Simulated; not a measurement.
System: atomic meitnerium (Mt), configuration [Rn] 5f14 6d7 7s2 (high spin). It is put inside a hard spherical wall of varying radius. Computed with the in-house radial solver: scalar-relativistic Kohn-Sham, PBE, spin-polarised, spherical densities, finite nucleus. Wanted, and plotted below: the pressure on the wall (left axis) and the energy above the free species (right axis).

The pressure grows from 0.00012 GPa at 12 bohr through 370 GPa at 3.5 bohr to 32000 GPa at 2 bohr, and the energy above the free species from 0.000140 eV through 31.4 eV to 608.0 eV. The pressure is −dE/dV with V = 4πR³/3.

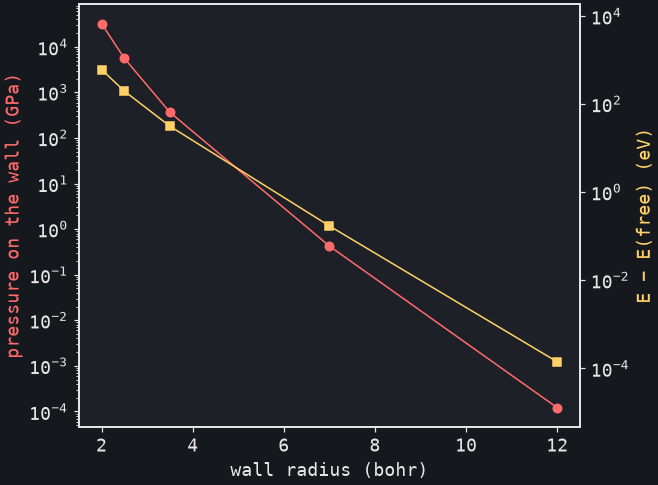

Time and hardware: 7 timed runs behind this took 0.32 to 0.38 s of wall time each (median 0.36 s), on one thread (processor not recorded).
